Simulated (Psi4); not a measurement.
## Frequency calculation of SiH$_{3}$F

System: SiH$_{3}$F.
Method: SVWN-RPA/6-31+G*, RKS (Psi4 1.11).

The geometry was optimised with SVWN-RPA/6-31+G*.

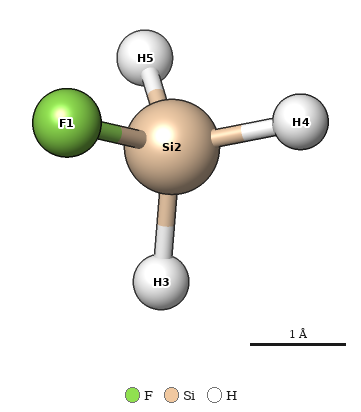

*The structure as given in the input (ball-and-stick view, seen at a tilt; atoms are numbered from 1 in the order of the input).*

Bond lengths as drawn: F–Si 1.62 Å and H–Si 1.49 Å.

**The input (run.py)**
```python
import numpy as np
from ase.calculators.psi4 import Psi4
from ase.io import read
from ase.vibrations import Vibrations

mol = read('fh3si.xyz')
calc = Psi4(atoms=mol, method='svwn', basis='6-31+G*', memory='1600MB', num_threads=1, charge=0, multiplicity=1, label='fh3si')
mol.calc = calc

vib = Vibrations(mol, delta=0.02)
vib.run()
vib.summary()
```

**File fh3si.xyz**
```
5
FH3Si
F     -1.286679     0.164481     0.866165
Si     0.050691    -0.020331    -0.035701
H     -0.367831    -0.194754    -1.459662
H      0.779361    -1.229818     0.453602
H      0.892299     1.204408     0.122277
```

Run on 1 thread of AMD EPYC (Zen 3), 192 GiB of memory available, shared host.

Launched with:
```bash
python run.py
```

**Output**
```
gradient() will perform analytic gradient computation.

   => Loading Basis Set <=

    Name: 6-31+G*
    Role: ORBITAL
    Keyword: BASIS

         ---------------------------------------------------------
                                   SCF
                              RKS Reference
                        1 Threads,   1525 MiB Core
         ---------------------------------------------------------

  ==> Geometry <==

    Molecular point group: c1
    Full point group: C1

    Geometry (in Angstrom), charge = 0, multiplicity = 1:

       Center              X                  Y                   Z               Mass
    ------------   -----------------  -----------------  -----------------  -----------------
         F           -0.852415889401     0.117796070701     0.574429916502    18.998403162730
         SI           0.484954110599    -0.067015929299    -0.327436083498    27.976926534650
         H            0.066432110599    -0.241438929299    -1.751397083498     1.007825032230
         H            1.213624110599    -1.276502929299     0.161866916502     1.007825032230
         H            1.326562110599     1.157723070701    -0.149458083498     1.007825032230

  Running in c1 symmetry.

  Rotational constants: A =      2.75793  B =      0.46292  C =      0.46231 [cm^-1]
  Rotational constants: A =  82680.65724  B =  13877.87068  C =  13859.68273 [MHz]
  Nuclear repulsion =   62.236312115189115

  Charge       = 0
  Multiplicity = 1
  Electrons    = 26
  Nalpha       = 13
  Nbeta        = 13

  ==> Algorithm <==

  SCF Algorithm Type is DF.
  DIIS enabled.
  MOM disabled.
  Fractional occupation disabled.
  Guess Type is SAD.
  Energy threshold   = 1.00e-08
  Density threshold  = 1.00e-08
  Integral threshold = 1.00e-12

  ==> Primary Basis <==

  Basis Set: 6-31+G*
    Blend: 6-31+G*
    Number of shells: 24
    Number of basis functions: 48
    Number of Cartesian functions: 48
    Spherical Harmonics?: false
    Max angular momentum: 2

  ==> DFT Potential <==

   => LibXC <=

    Version 7.1.2

   => Composite Functional: SVWN <=

    Slater exchange
    Vosko, Wilk & Nusair (VWN5_RPA)

    Deriv               =              1
    GGA                 =          FALSE
    Meta                =          FALSE

    Exchange Hybrid     =          FALSE
    MP2 Hybrid          =          FALSE

   => Exchange Functionals <=

    1.0000         XC_LDA_X

   => Correlation Functionals <=

    1.0000   XC_LDA_C_VWN_RPA

   => LibXC Density Thresholds  <==

    XC_LDA_C_VWN_RPA:  1.00E-15
    XC_LDA_X:  1.00E-15

   => Molecular Quadrature <=

    Radial Scheme          =       TREUTLER
    Pruning Scheme         =           NONE
    Nuclear Scheme         =       TREUTLER

    Blocking Scheme        =         OCTREE
    BS radius alpha        =              1
    Pruning alpha          =              1
    Radial Points          =             75
    Spherical Points       =            302
    Total Points           =         110265
    Total Blocks           =            872
    Max Points             =            256
    Max Functions          =             48
    Weights Tolerance      =       1.00E-15

   => Loading Basis Set <=

    Name: (6-31+G* AUX)
    Role: JKFIT
    Keyword: DF_BASIS_SCF

  ==> Integral Setup <==

  DFHelper Memory: AOs need 0.007 GiB; user supplied 1.083 GiB.
  SCF_SUBTYPE=INCORE selected. In-core MEM_DF algorithm will be used.
  Using in-core AOs.

  ==> MemDFJK: Density-Fitted J/K Matrices <==

    J tasked:                   Yes
    K tasked:                    No
    wK tasked:                   No
    Memory [MiB]:              1108
    Algorithm:                 Core
    Schwarz Cutoff:           1E-12
    Mask sparsity (%):       0.0868
    Fitting Condition:        1E-10

   => Auxiliary Basis Set <=

  Basis Set: (6-31+G* AUX)
    Blend: HEAVY-AUG-CC-PVDZ-JKFIT
    Number of shells: 95
    Number of basis functions: 326
    Number of Cartesian functions: 326
    Spherical Harmonics?: false
    Max angular momentum: 3

  Cached 100.0% of DFT collocation blocks in 0.035 [GiB].

  Minimum eigenvalue in the overlap matrix is 2.1027643526E-03.
  Reciprocal condition number of the overlap matrix is 3.2310575582E-04.
    Using symmetric orthogonalization.

  ==> Pre-Iterations <==

  SCF Guess: Superposition of Atomic Densities via on-the-fly atomic UHF (no occupation information).

   -------------------------
    Irrep   Nso     Nmo
   -------------------------
     A         48      48
   -------------------------
    Total      48      48
   -------------------------

  ==> Iterations <==

                           Total Energy        Delta E     RMS |[F,P]|

   @DF-RKS iter SAD:  -389.46919365423031   -3.89469e+02   0.00000e+00
   @DF-RKS iter   1:  -389.77446910396117   -3.05275e-01   8.91195e-03 DIIS/ADIIS
   @DF-RKS iter   2:  -389.60402581655268    1.70443e-01   1.81081e-02 DIIS/ADIIS
   @DF-RKS iter   3:  -389.85057056582320   -2.46545e-01   1.95571e-03 DIIS/ADIIS
   @DF-RKS iter   4:  -389.85558812297523   -5.01756e-03   3.92451e-04 DIIS/ADIIS
   @DF-RKS iter   5:  -389.85577840084932   -1.90278e-04   8.80636e-05 DIIS
   @DF-RKS iter   6:  -389.85578732654307   -8.92569e-06   9.98693e-06 DIIS
   @DF-RKS iter   7:  -389.85578741075744   -8.42144e-08   2.14522e-06 DIIS
   @DF-RKS iter   8:  -389.85578741529247   -4.53502e-09   2.30601e-07 DIIS
   @DF-RKS iter   9:  -389.85578741534846   -5.59908e-11   2.05714e-08 DIIS
   @DF-RKS iter  10:  -389.85578741534880   -3.41061e-13   5.24341e-09 DIIS
  Energy and wave function converged.

  ==> Post-Iterations <==

   Electrons on quadrature grid:
      Ntotal   =   25.9999947518 ; deviation = -5.248e-06

    Orbital Energies [Eh]
    ---------------------

    Doubly Occupied:

       1A    -65.193166     2A    -24.130898     3A     -5.086715
       4A     -3.530451     5A     -3.525886     6A     -3.525850
       7A     -1.095522     8A     -0.532999     9A     -0.427115
      10A     -0.411707    11A     -0.411450    12A     -0.326780
      13A     -0.325741

    Virtual:

      14A     -0.065912    15A     -0.022099    16A      0.020229
      17A      0.021886    18A      0.028752    19A      0.029342
      20A      0.053328    21A      0.088568    22A      0.197502
      23A      0.197900    24A      0.226386    25A      0.283972
      26A      0.284405    27A      0.290666    28A      0.325244
      29A      0.405706    30A      0.520708    31A      0.521293
      32A      0.597255    33A      0.598706    34A      0.732798
      35A      1.034577    36A      1.041685    37A      1.044462
      38A      1.421549    39A      1.421672    40A      1.491044
      41A      1.743095    42A      1.743326    43A      1.888257
      44A      1.888394    45A      1.925527    46A      2.659786
      47A      2.838379    48A      5.207884

    Final Occupation by Irrep:
              A
    DOCC [    13 ]
    NA   [    13 ]
    NB   [    13 ]

  @DF-RKS Final Energy:  -389.85578741534880

   => Energetics <=

    Nuclear Repulsion Energy =             62.2363121151891150
    One-Electron Energy =                -665.8290314572502666
    Two-Electron Energy =                 244.8434685736469874
    DFT Exchange-Correlation Energy =     -31.1065366469346323
    Empirical Dispersion Energy =           0.0000000000000000
    VV10 Nonlocal Energy =                  0.0000000000000000
    Total Energy =                       -389.8557874153488001

Computation Completed

Properties will be evaluated at   0.000000,   0.000000,   0.000000 [a0]

Properties computed using the SCF density matrix

 Multipole Moments:

 ------------------------------------------------------------------------------------
     Multipole            Electronic (a.u.)      Nuclear  (a.u.)        Total (a.u.)
 ------------------------------------------------------------------------------------

 L = 1.  Multiply by 2.5417464519 to convert [e a0] to [Debye]
 Dipole X            :         -2.7313667            3.2583279            0.5269612
 Dipole Y            :          0.3765769           -0.4502786           -0.0737017
 Dipole Z            :          1.8153190           -2.1792778           -0.3639589
 Magnitude           :                                                    0.6446597

 ------------------------------------------------------------------------------------

	total time  =          2 seconds =       0.03 minutes

         ------------------------------------------------------------
                                   SCF GRAD
         ------------------------------------------------------------

  ==> Geometry <==

    Molecular point group: c1
    Full point group: C1

    Geometry (in Angstrom), charge = 0, multiplicity = 1:

       Center              X                  Y                   Z               Mass
    ------------   -----------------  -----------------  -----------------  -----------------
         F           -0.852415889401     0.117796070701     0.574429916502    18.998403162730
         SI           0.484954110599    -0.067015929299    -0.327436083498    27.976926534650
         H            0.066432110599    -0.241438929299    -1.751397083498     1.007825032230
         H            1.213624110599    -1.276502929299     0.161866916502     1.007825032230
         H            1.326562110599     1.157723070701    -0.149458083498     1.007825032230

  Nuclear repulsion =   62.236312115189115

  ==> Basis Set <==

  Basis Set: 6-31+G*
    Blend: 6-31+G*
    Number of shells: 24
    Number of basis functions: 48
    Number of Cartesian functions: 48
    Spherical Harmonics?: false
    Max angular momentum: 2

  ==> DFJKGrad: Density-Fitted SCF Gradients <==

    Gradient:                    1
    J tasked:                  Yes
    K tasked:                   No
    wK tasked:                  No
    Integrals threads:           1
    Memory [MiB]:             1144
    Schwarz Cutoff:          1E-12
    Fitting Condition:       1E-10

   => Auxiliary Basis Set <=

  Basis Set: (6-31+G* AUX)
    Blend: HEAVY-AUG-CC-PVDZ-JKFIT
    Number of shells: 95
    Number of basis functions: 326
    Number of Cartesian functions: 326
    Spherical Harmonics?: false
    Max angular momentum: 3

  ==> DFT Potential <==

   => LibXC <=

    Version 7.1.2

   => Composite Functional: SVWN <=

    Slater exchange
    Vosko, Wilk & Nusair (VWN5_RPA)

    Deriv               =              1
    GGA                 =          FALSE
    Meta                =          FALSE

    Exchange Hybrid     =          FALSE
    MP2 Hybrid          =          FALSE

   => Exchange Functionals <=

    1.0000         XC_LDA_X

   => Correlation Functionals <=

    1.0000   XC_LDA_C_VWN_RPA

   => LibXC Density Thresholds  <==

    XC_LDA_C_VWN_RPA:  1.00E-15
    XC_LDA_X:  1.00E-15

   => Molecular Quadrature <=

    Radial Scheme          =       TREUTLER
    Pruning Scheme         =           NONE
    Nuclear Scheme         =       TREUTLER

    Blocking Scheme        =         OCTREE
    BS radius alpha        =              1
    Pruning alpha          =              1
    Radial Points          =             75
    Spherical Points       =            302
    Total Points           =         110265
    Total Blocks           =            872
    Max Points             =            256
    Max Functions          =             48
    Weights Tolerance      =       1.00E-15

  -Total Gradient:
     Atom            X                  Y                   Z
    ------   -----------------  -----------------  -----------------
       1        0.000166771808     0.000242206326     0.000180828149
       2       -0.000517709523    -0.000626288815    -0.001081678476
       3       -0.000214281045    -0.000356545211    -0.000126471775
       4        0.000159734178     0.000049991343     0.000156560708
       5        0.000476905910     0.000687031268     0.000819656335

	total time  =          1 seconds =       0.02 minutes
```

**Standard output**
```
---------------------
  #    meV     cm^-1
---------------------
  0    1.0i      8.0i
  1    0.8i      6.4i
  2    0.4i      3.2i
  3    0.9       6.9
  4    1.0       7.8
  5    3.8      30.6
  6   84.8     683.7
  7   84.9     684.4
  8  105.3     849.1
  9  112.4     906.7
 10  112.5     907.3
 11  116.5     939.5
 12  273.4    2205.0
 13  275.9    2224.9
 14  275.9    2225.4
---------------------
Zero-point energy: 0.724 eV
```

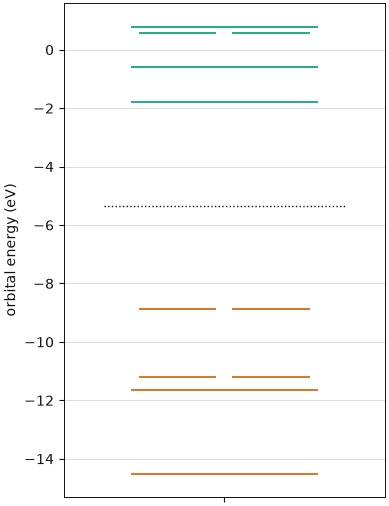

*Orbital energies near the frontier; the dotted line parts filled from empty levels, and levels within 0.02 eV of each other stand side by side.*

Highest filled −8.88 eV, lowest empty −1.79 eV, 7.09 eV apart.

**Results in brief**

| quantity | value |
| --- | --- |
| outcome | converged |
| total energy | −389.855802 hartree |
| basis functions | 48 |
| HOMO | −8.88 eV |
| LUMO | −1.79 eV |
| dipole moment | 1.63 D |
| wall time | 81 s |
| peak memory | 0.66 GiB |
